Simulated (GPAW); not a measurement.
# Work function of 1T-GeSe2 monolayer at several levels

How far do functional and basis move the work function of 1T-GeSe2 monolayer?

Method: GPAW, PAW setups; layer in a repeated cell with vacuum, relaxation of atoms and in-plane cell, in the first sound run; inputs show where later runs differ, in GPAW 26.7.0.

### 1. The starting structure

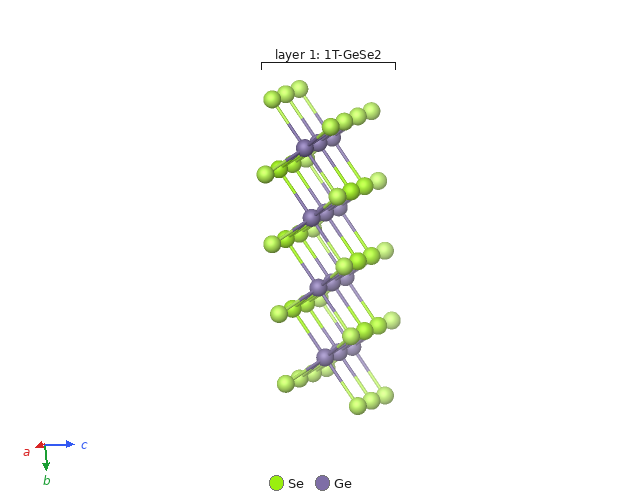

Start, viewed from the side, with the c axis across the page; selenium green, germanium purple. 2×3×1 cells are drawn. Some periodic images of atoms are drawn too.

The cell holds 3 atoms: 2 Se and 1 Ge. Cell: a = 3.289 Å, b = 3.289 Å, c = 20.596 Å, α = 90.0°, β = 90.0°, γ = 120.0°. Vacuum lies along c.

### 2. Relaxation

Forces are removed first; all later runs use this geometry.

Contents of run.py:

```python
import json
import numpy as np
from ase import Atoms
from ase.filters import FrechetCellFilter
from ase.optimize import BFGS
from gpaw import GPAW, PW

slab = Atoms(
    ['Se', 'Ge', 'Se'],
    positions=[
        [1.64437, 0.94938, 9.00000],
        [0.00000, 0.00000, 10.29797],
        [-0.00000, 1.89875, 11.59594]],
    cell=[[3.28874, 0.0, 0.0], [-1.64437, 2.84813, 0.0], [0.0, 0.0, 20.5959]],
    pbc=[True, True, True])

slab.calc = GPAW(mode=PW(600), xc='PBE', kpts={'size': (12, 12, 1), 'gamma': True},
                 occupations={'name': 'fermi-dirac', 'width': 0.05}, nbands='200%',
                 convergence={'density': 1e-05}, maxiter=200,
                 symmetry={'tolerance': 1e-3}, txt='slab.txt')
result = {}
# The in-plane cell is free; stress needs a cell that repeats along all three vectors
path = []
opt = BFGS(FrechetCellFilter(slab, mask=[1, 1, 0, 0, 0, 1]), maxstep=0.2)
opt.attach(lambda: path.append((slab.get_potential_energy(), slab.positions.tolist(), slab.get_forces().tolist())))
result['relaxed'] = bool(opt.run(fmax=0.02, steps=45))
result['path'] = path
result['cell'] = slab.cell.tolist()
print('in-plane lattice', slab.cell.cellpar().round(4)[[0, 1, 5]])
energy = slab.get_potential_energy()
fermi = slab.calc.get_fermi_level()
v = slab.calc.get_electrostatic_potential().mean((0, 1)) - fermi
n = slab.calc.get_pseudo_density().mean((0, 1))
L = slab.cell[2, 2]
z = np.arange(len(v)) * L / len(v)
low, high = slab.positions[:, 2].min(), slab.positions[:, 2].max()
below, above = np.interp([low - 6.8, high + 6.8], z, v)
slopes = [np.interp(x, z, np.gradient(v, z)) for x in (low - 6.8, high + 6.8)]
eps = np.array([[slab.calc.get_eigenvalues(k, s) for k in range(len(slab.calc.get_ibz_k_points()))]
                for s in range(slab.calc.get_number_of_spins())]) - fermi
top, bottom = eps[eps < 0].max(), eps[eps > 0].min()
dipole = slab.get_dipole_moment()[2]
print(f'energy {energy:.4f} eV, Fermi level {fermi:.4f} eV, dipole {dipole:.5f} e A')
print(f'potential 6.8 A off the faces, from the Fermi level: lower {below:.4f} eV, upper {above:.4f} eV')
print(f'slope of the potential there: lower {slopes[0]:.5f}, upper {slopes[1]:.5f} eV/A')
print(f'nearest levels on the mesh: {top:.4f} and {bottom:.4f} eV')
print('magnetic moment', round(slab.get_magnetic_moment(), 3))
result.update(energy=energy, fermi=fermi, dipole=dipole, below=below, above=above, slopes=slopes, edges=[top, bottom],
              z=z.tolist(), v=v.tolist(), n=n.tolist(), positions=slab.positions.tolist(),
              forces=slab.get_forces(apply_constraint=False).tolist(), moments=slab.get_magnetic_moments().tolist())
json.dump(result, open('result.json', 'w'))
```

Command:

```sh
$ OMP_NUM_THREADS=1 OPENBLAS_NUM_THREADS=1 python run.py
```

Log:

```text
Step          Energy          fmax
BFGS:    0       -9.572749        5.795111
BFGS:    1      -10.915992        3.208901
BFGS:    2      -11.763892        1.134824
BFGS:    3      -11.877847        0.475432
BFGS:    4      -11.892684        0.217850
BFGS:    5      -11.895739        0.210658
BFGS:    6      -11.900594        0.206824
BFGS:    7      -11.904448        0.128304
BFGS:    8      -11.905941        0.033409
BFGS:    9      -11.906106        0.007814
in-plane lattice [  3.6244   3.6244 120.    ]
energy -11.9017 eV, Fermi level -2.3358 eV, dipole 0.00122 e A
potential 6.8 A off the faces, from the Fermi level: lower 5.6083 eV, upper 5.6070 eV
slope of the potential there: lower 0.00024, upper 0.00042 eV/A
nearest levels on the mesh: -0.0440 and 0.0713 eV
magnetic moment 0.0
```

Run time: 4 min. Hardware: 1 thread of AMD EPYC 7B13 (Zen 3), shared host; peak memory 0.36 GiB.

This step gave:

```
dipole along the normal                    : 0.001216 e·Å
levels nearest the Fermi level on the mesh : -0.04398, 0.07132 eV from the Fermi level
```

Table of electrostatic potential energy of an electron (without an applied field's), less the Fermi level, planar mean by z:

```
z (Å)  electrostatic potential energy of an electron (without an applied field's), less the Fermi level, planar mean (eV)
    0                                                                                                                5.61
    2                                                                                                                5.61
    4                                                                                                                5.61
    6                                                                                                                5.60
    8                                                                                                                1.13
   10                                                                                                               -9.53
   12                                                                                                               -13.2
   14                                                                                                                5.53
   16                                                                                                                5.61
   18                                                                                                                5.61
   20                                                                                                                5.61
```

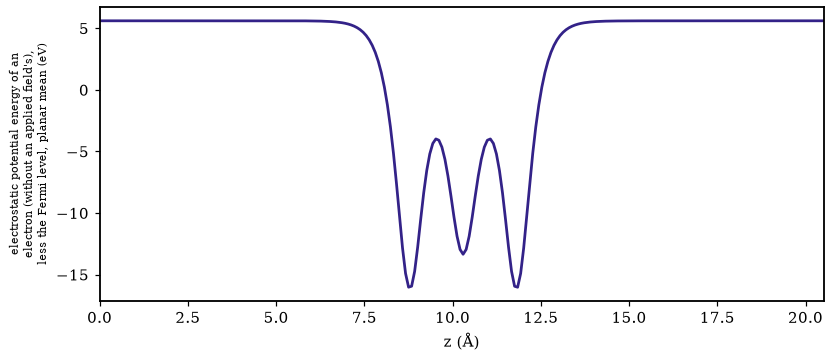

Electrostatic potential energy of an electron (without an applied field's), less the Fermi level, planar mean against z.

The pseudo valence density, planar mean oscillates, so the rows of the table below give means over windows of 0.86 Å about each position, cut where the curve ends. Its maxima inside the range that stand out by 2 % of the span (Å: e/Å³): 8.41: 0.321, 9.27: 0.392, 11.33: 0.392, 12.19: 0.321. Its minima: 8.75: 0.180, 10.30: 0.0291, 11.84: 0.180.

Table of pseudo valence density, planar mean by z; means over each step:

```
z (Å)  pseudo valence density, planar mean (e/Å³)
 4.73                                      1.9e-5
 5.59                                      2.3e-4
 6.45                                     0.00296
 7.31                                      0.0375
 8.17                                       0.232
 9.03                                       0.303
 9.89                                       0.244
10.75                                       0.259
11.61                                       0.298
12.47                                       0.223
13.33                                      0.0332
14.19                                     0.00261
15.05                                      2.1e-4
15.91                                      1.7e-5
```

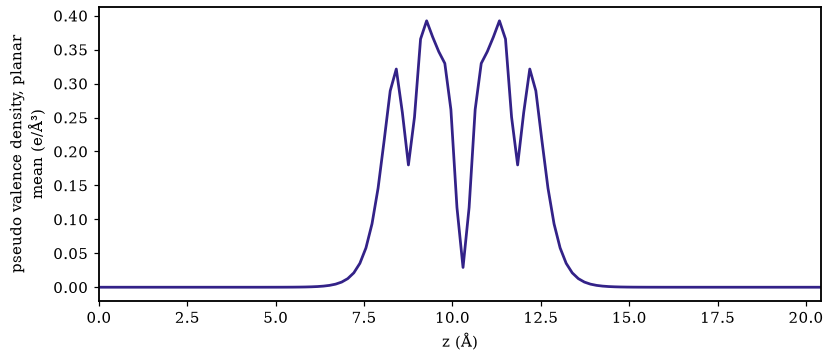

Pseudo valence density, planar mean, plotted against z.

The relaxation lowered the energy of the cell by 2.33 eV (energies extrapolated to zero smearing; the optimiser's log prints free energies). The largest force left on a free atom is 0.0016 eV/Å.

### 3. Plane waves, PBE

The work function is the vacuum plateau of the electrostatic potential less the Fermi level; a dipole layer lets the two faces have plateaus of their own.

This step: GPAW, PAW setups; slab in vacuum (GPAW 26.7.0).

The cell differs from the one that the last finished run ended in (c 20.596 → 21.035 Å).

run.py: that of step 2 with these lines changed.

```diff
@@ -3,4 +3,2 @@
 from ase import Atoms
-from ase.filters import FrechetCellFilter
-from ase.optimize import BFGS
 from gpaw import GPAW, PW
@@ -10,21 +8,14 @@
     positions=[
-        [1.64437, 0.94938, 9.00000],
-        [0.00000, 0.00000, 10.29797],
-        [-0.00000, 1.89875, 11.59594]],
-    cell=[[3.28874, 0.0, 0.0], [-1.64437, 2.84813, 0.0], [0.0, 0.0, 20.5959]],
-    pbc=[True, True, True])
+        [1.81220, 1.04628, 9.00000],
+        [-0.00000, 0.00000, 10.51730],
+        [0.00000, 2.09255, 12.03460]],
+    cell=[[3.62441, -0.0, 0.0], [-1.8122, 3.13883, 0.0], [0.0, 0.0, 21.0346]],
+    pbc=[True, True, False])
 
-slab.calc = GPAW(mode=PW(600), xc='PBE', kpts={'size': (12, 12, 1), 'gamma': True},
+slab.calc = GPAW(mode=PW(400), xc='PBE', kpts={'size': (12, 12, 1), 'gamma': True},
                  occupations={'name': 'fermi-dirac', 'width': 0.05}, nbands='200%',
                  convergence={'density': 1e-05}, maxiter=200,
+                 poissonsolver={'dipolelayer': 'xy'},
                  symmetry={'tolerance': 1e-3}, txt='slab.txt')
 result = {}
-# The in-plane cell is free; stress needs a cell that repeats along all three vectors
-path = []
-opt = BFGS(FrechetCellFilter(slab, mask=[1, 1, 0, 0, 0, 1]), maxstep=0.2)
-opt.attach(lambda: path.append((slab.get_potential_energy(), slab.positions.tolist(), slab.get_forces().tolist())))
-result['relaxed'] = bool(opt.run(fmax=0.02, steps=45))
-result['path'] = path
-result['cell'] = slab.cell.tolist()
-print('in-plane lattice', slab.cell.cellpar().round(4)[[0, 1, 5]])
 energy = slab.get_potential_energy()
```

Log:

```text
energy -11.8794 eV, Fermi level -2.4046 eV, dipole 0.00081 e A
potential 6.8 A off the faces, from the Fermi level: lower 5.6085 eV, upper 5.6085 eV
slope of the potential there: lower -0.00011, upper 0.00011 eV/A
nearest levels on the mesh: -0.0442 and 0.0718 eV
magnetic moment 0.0
```

Run time: 18 s. Hardware: 1 thread; peak memory 0.21 GiB.

This step gave:

```yaml
dipole_along_the_normal: 8.08e-4 e·Å
levels_nearest_the_fermi_level_on_the_mesh: -0.04422, 0.07178 eV from the Fermi level
upper_work_function: 5.608 eV
lower_work_function: 5.608 eV
```

Electrostatic potential energy of an electron (without an applied field's), less the Fermi level, planar mean against z:

```
z (Å)  electrostatic potential energy of an electron (without an applied field's), less the Fermi level, planar mean (eV)
    0                                                                                                                5.61
    2                                                                                                                5.61
    4                                                                                                                5.61
    6                                                                                                                5.60
    8                                                                                                                3.22
   10                                                                                                               -5.65
   12                                                                                                               -16.0
   14                                                                                                                5.47
   16                                                                                                                5.61
   18                                                                                                                5.61
   20                                                                                                                5.61
```

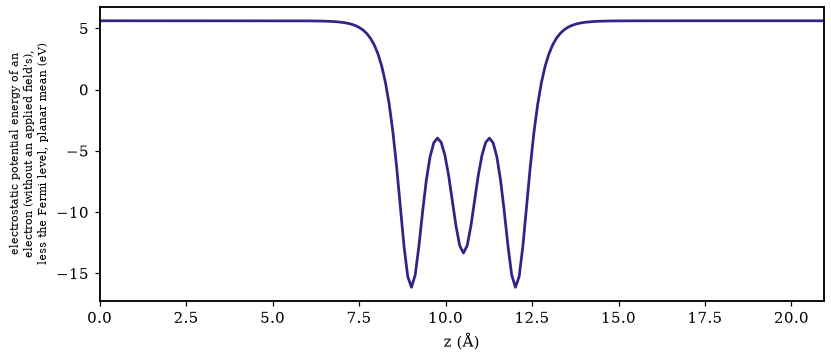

Electrostatic potential energy of an electron (without an applied field's), less the Fermi level, planar mean, plotted against z.

The pseudo valence density, planar mean oscillates, so the rows of the table below give means over windows of 0.86 Å about each position, cut where the curve ends. Its maxima inside the range that stand out by 2 % of the span (Å: e/Å³): 8.59: 0.321, 9.44: 0.393, 11.59: 0.393, 12.45: 0.321. Its minima: 9.01: 0.182, 10.52: 0.0292, 12.02: 0.182.

The pseudo valence density, planar mean by z; means over each step:

```
z (Å)  pseudo valence density, planar mean (e/Å³)
 4.73                                      1.0e-5
 5.59                                      1.2e-4
 6.45                                     0.00156
 7.31                                      0.0201
 8.17                                       0.177
 9.03                                       0.280
 9.89                                       0.318
10.75                                       0.191
11.61                                       0.332
12.47                                       0.249
13.33                                      0.0618
14.19                                     0.00506
15.05                                      4.0e-4
15.91                                      3.2e-5
```

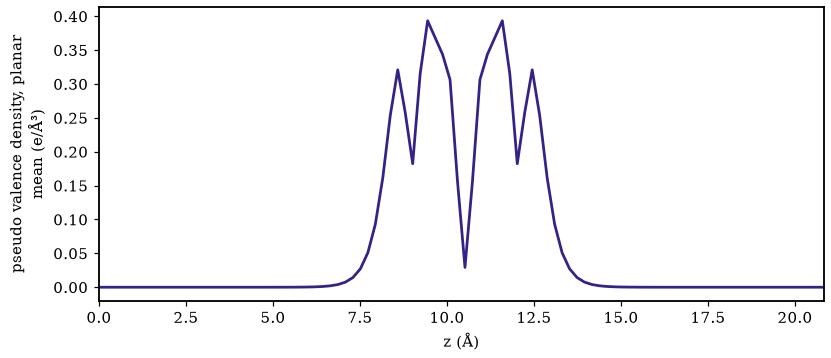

Pseudo valence density, planar mean against z.

The potential is flat to 1.1e-4 eV/Å where it is read, so the vacuum is wide enough.

### 4. Self-consistent run: xc = "LDA"

The same geometry under LDA, to see how far the functional moves the levels against the vacuum.

run.py: that of step 3 with these lines changed.

```diff
@@ -14,3 +14,3 @@
 
-slab.calc = GPAW(mode=PW(400), xc='PBE', kpts={'size': (12, 12, 1), 'gamma': True},
+slab.calc = GPAW(mode=PW(400), xc='LDA', kpts={'size': (12, 12, 1), 'gamma': True},
                  occupations={'name': 'fermi-dirac', 'width': 0.05}, nbands='200%',
```

Log:

```text
energy -13.7255 eV, Fermi level -2.6900 eV, dipole 0.00082 e A
potential 6.8 A off the faces, from the Fermi level: lower 5.8847 eV, upper 5.8847 eV
slope of the potential there: lower -0.00011, upper 0.00011 eV/A
nearest levels on the mesh: -0.0114 and 0.0074 eV
magnetic moment 0.0
```

It took 20 s on 1 thread; peak memory 0.2 GiB.

This step gave:

- dipole along the normal: 8.18e-4 e·Å
- levels nearest the Fermi level on the mesh: -0.01144, 0.007425 eV from the Fermi level
- upper work function: 5.885 eV
- lower work function: 5.885 eV

The electrostatic potential energy of an electron (without an applied field's), less the Fermi level, planar mean by z:

```
z (Å)  electrostatic potential energy of an electron (without an applied field's), less the Fermi level, planar mean (eV)
    0                                                                                                                5.88
    2                                                                                                                5.88
    4                                                                                                                5.88
    6                                                                                                                5.88
    8                                                                                                                3.49
   10                                                                                                               -5.30
   12                                                                                                               -15.7
   14                                                                                                                5.75
   16                                                                                                                5.88
   18                                                                                                                5.88
   20                                                                                                                5.88
```

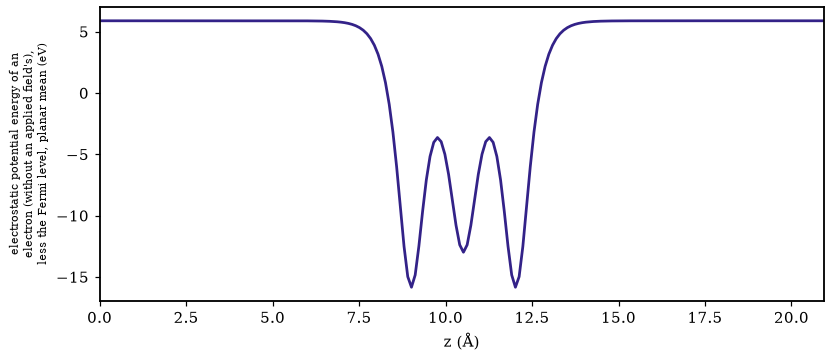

Electrostatic potential energy of an electron (without an applied field's), less the Fermi level, planar mean, plotted against z.

The pseudo valence density, planar mean oscillates, so the rows of the table below give means over windows of 0.86 Å about each position, cut where the curve ends. Its maxima inside the range that stand out by 2 % of the span (Å: e/Å³): 8.59: 0.322, 9.44: 0.393, 11.59: 0.393, 12.45: 0.322. Its minima: 9.01: 0.181, 10.52: 0.0285, 12.02: 0.181.

Table of pseudo valence density, planar mean by z; means over each step:

```
z (Å)  pseudo valence density, planar mean (e/Å³)
 4.73                                      8.9e-6
 5.59                                      1.2e-4
 6.45                                     0.00156
 7.31                                      0.0202
 8.17                                       0.177
 9.03                                       0.280
 9.89                                       0.318
10.75                                       0.191
11.61                                       0.331
12.47                                       0.249
13.33                                      0.0616
14.19                                     0.00511
15.05                                      3.9e-4
15.91                                      2.9e-5
```

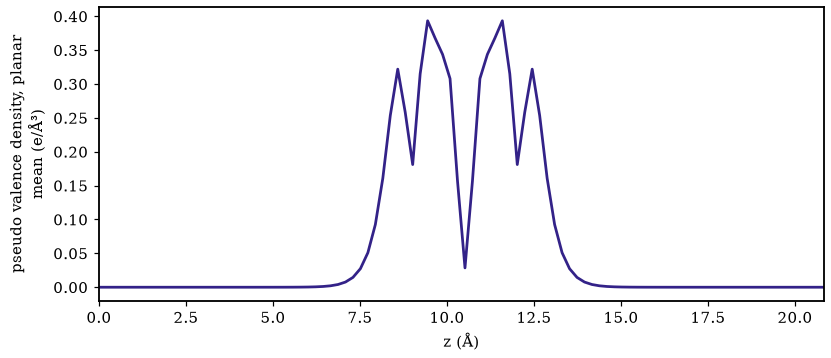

Pseudo valence density, planar mean, plotted against z.

Force by atom:

```
atom  x (eV/Å)  y (eV/Å)  z (eV/Å)   size
 Se1     0.000     0.000     0.399  0.399
 Ge2     0.000     0.000     0.000  0.000
 Se3     0.000     0.000    -0.399  0.399
```

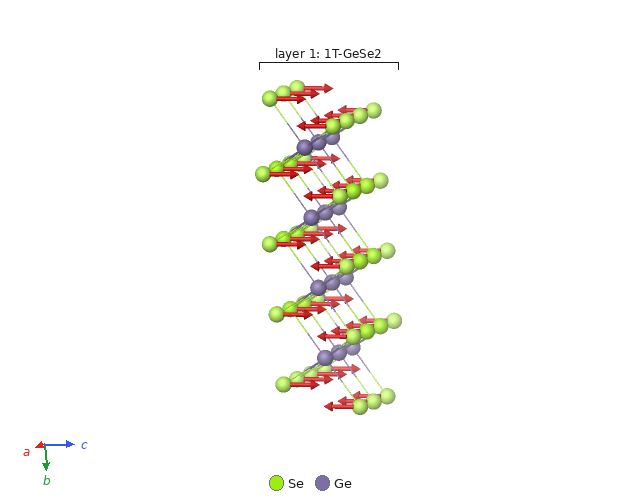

Force as arrows, the longest 0.399 eV/Å. 2×3×1 cells are drawn. Some periodic images of atoms are drawn too.

The upper face's work function is 5.885 eV, against 5.608 eV in the first plane-wave PBE run at this geometry.

### 5. Self-consistent run: xc = "vdW-DF2"

The same geometry under vdW-DF2, to see how far the functional moves the levels against the vacuum (the van der Waals functionals take revPBE setups).

run.py: that of step 4 with these lines changed.

```diff
@@ -14,3 +14,3 @@
 
-slab.calc = GPAW(mode=PW(400), xc='LDA', kpts={'size': (12, 12, 1), 'gamma': True},
+slab.calc = GPAW(mode=PW(400), xc='vdW-DF2', kpts={'size': (12, 12, 1), 'gamma': True},
                  occupations={'name': 'fermi-dirac', 'width': 0.05}, nbands='200%',
```

Log:

```text
energy -205.9670 eV, Fermi level -2.6581 eV, dipole 0.00081 e A
potential 6.8 A off the faces, from the Fermi level: lower 5.9713 eV, upper 5.9713 eV
slope of the potential there: lower -0.00014, upper 0.00014 eV/A
nearest levels on the mesh: -0.0337 and 0.0466 eV
magnetic moment 0.0
```

It took 28 s on 1 thread; peak memory 0.37 GiB.

Numbers from this step:

```
dipole along the normal                    : 8.05e-4 e·Å
levels nearest the Fermi level on the mesh : -0.03375, 0.04656 eV from the Fermi level
upper work function                        : 5.971 eV
lower work function                        : 5.971 eV
```

The upper face's work function is 5.971 eV, against 5.608 eV in the first plane-wave PBE run at this geometry.

(Continued in part 2 of 2.)

[Logs are printed without paths, hosts, clocks, repeated set-up lines and the standing remarks that a program may print on its own settings, such as how far it seeks lower states.]

[Hosts, paths, dates, database ids (printed as entryN), source tags and the programs' standing remarks are cut or masked in the printed files.]
